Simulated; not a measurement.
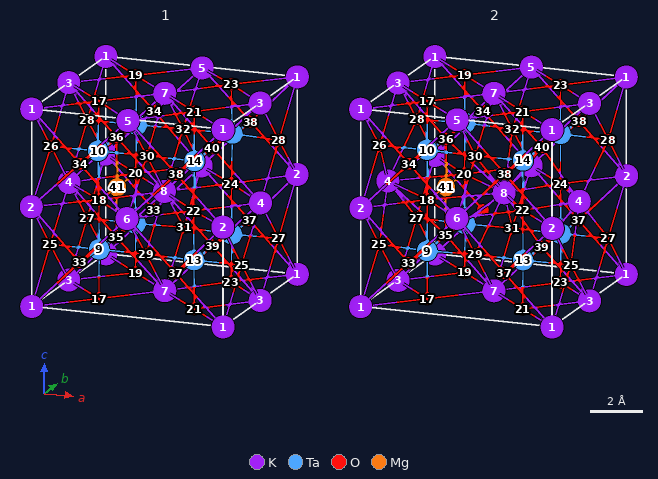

Two geometries of a defect cell of composition K8Ta8O24Mg, drawn at one scale. One is the start of a relaxation, the other its converged end. A ball-and-stick model of the cell of the calculation (origin shifted), seen slightly off an axis.

Theory: DFT, PBEsol, PAW, plane waves. Set-up: plane-wave cutoff 420 eV; k-point mesh 1 × 1 × 1; mesh shifted by (0.25, 0.25, 0.25); no spin polarisation; atoms relaxed in a fixed cell; force threshold 0.03 eV/Å; at most 80 steps.

Q: Which one is relaxed?

A: Structure 2 is the relaxed one. The atoms of the start lie slightly off their symmetric places, so part of the fall in energy undoes that. Over 6 geometry steps the energy falls by 3.603 eV per cell of the calculation. Largest force component: 6.9 eV/Å at the start, 0.026 eV/Å at the end. The atom that moves furthest is a K atom (0.45 Å along +a). By element the largest moves are K 0.45 Å, Ta 0.10 Å, O 0.07 Å, Mg 0.02 Å. The cell stays as it was. Among the contacts that change: K–K 4.017 → 3.134 Å, K–Mg 1.969 → 2.419 Å, K–Ta 3.383 → 3.757 Å, K–Ta 3.405 → 3.758 Å. Among the angles between lasting bonds that change: K–O–K 91.1° → 75.8°, K–O–K 90.1° → 75.8°, K–O–Ta 88.9° → 100.8°. Cost: 25 s on 7 threads of Arm Neoverse-V2, peak memory 1.1 GiB.

Limits of the set-up: the periodic images lie only 8.0 Å apart, so the values are limited by the cell's size.
